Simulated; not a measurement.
# Structure: Ta₂CS₂ MXene bilayer

Ta₂CS₂ MXene bilayer; a = 3.257 Å in the plane. This is the relaxed structure, by PBE with D3(BJ) dispersion.

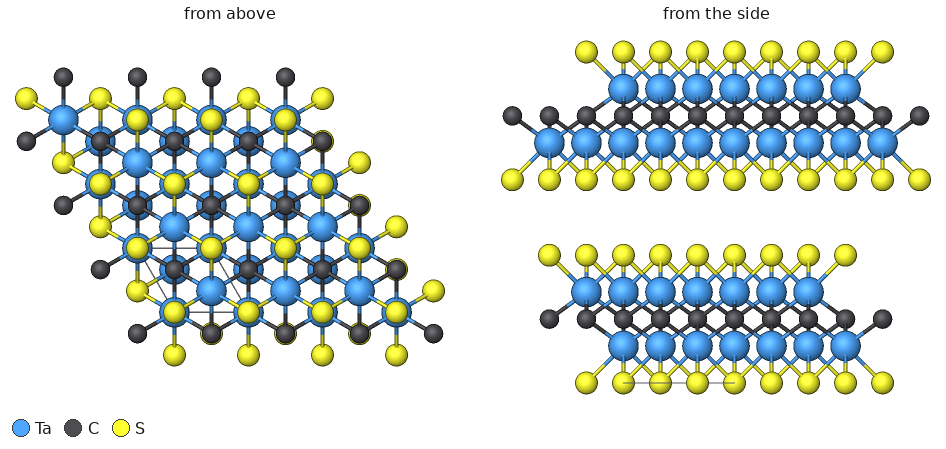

Two layers lie on one another. The gap between them, from the highest nuclei of one to the lowest of the next, measures 3.32 Å, and no bonds cross it. Atoms on its two sides lie straight above one another. Around each Ta lie three C and three S, at the corners of a distorted octahedron, 2.22–2.49 Å away. Seen from above, the upper and lower neighbours of Ta show at different places, turned by about 60°, which tells the octahedron from a prism.

Run time: 72 s on 4 threads of Arm Neoverse V1, shared host (cell relaxation, PBE-D3(BJ), Ta2CS2, 10 atoms, k-mesh 12×12×1, cutoff 420 eV).
